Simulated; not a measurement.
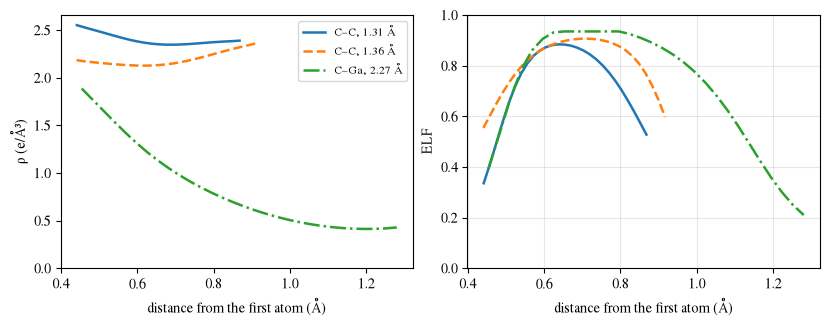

Figure 1: C6Ga (charge +1). Total electron density and electron localisation function along straight lines between neighbouring atoms. The curves leave out the atomic cores.

Geometry: r2SCAN-D4/def2-SVP; not at a stationary point (largest force 0.9 eV/Å).

All numbers below come from RKS PBE0-D4/def2-TZVP.

Input file:

```
crystal:
  periodic: [false, false, false]
  atoms:
    - {symbol: Ga, position_ang: [-0.364854, -3.199681, -0.090487]}
    - {symbol: C, position_ang: [0.967261, -0.109229, 0.001775]}
    - {symbol: C, position_ang: [0.182793, 1.607310, 0.042399]}
    - {symbol: C, position_ang: [-0.106755, -0.940509, -0.022514]}
    - {symbol: C, position_ang: [-1.130246, 1.410568, 0.033477]}
    - {symbol: C, position_ang: [1.418116, 1.120667, 0.033833]}
    - {symbol: C, position_ang: [-0.966307, 0.110884, 0.001507]}
basis:
  gaussian: {orbitals: def2-TZVP, initial_orbitals: start.molden}
total_charge: 1
hamiltonian: {xc: pbe0, dispersion: d4}
scf: {omitted_lower_state_checks: [starts]}
output: {forces: true, orbitals: {seedname: orbitals}}
```

Run with:

```sh
dft run in.yaml --threads 4 --pin off --events-out ev --progress --plain --max-ram 4787MiB
```

Q: Compare the contacts.

A: C–C (1.31 Å): the density is about 2.4 e/Å³ at the midpoint; the ELF peaks at about 0.90 between the atoms; a multiple bond.
C–C (1.36 Å): the density is about 2.1 e/Å³ at the midpoint; the ELF peaks at about 0.90 between the atoms: a covalent bond.
C–Ga (2.27 Å): the density is about 0.42 e/Å³ at the midpoint; the ELF peaks at about 0.95 in the valence shell of C, 0.7 Å from its nucleus, and is about 0.50 at the midpoint.

Timing: the PBE0-D4/def2-TZVP single point behind this (7 atoms in its input) took 9 s on 4 threads of Arm Neoverse N1. The host was shared with other jobs. The program was a development build.
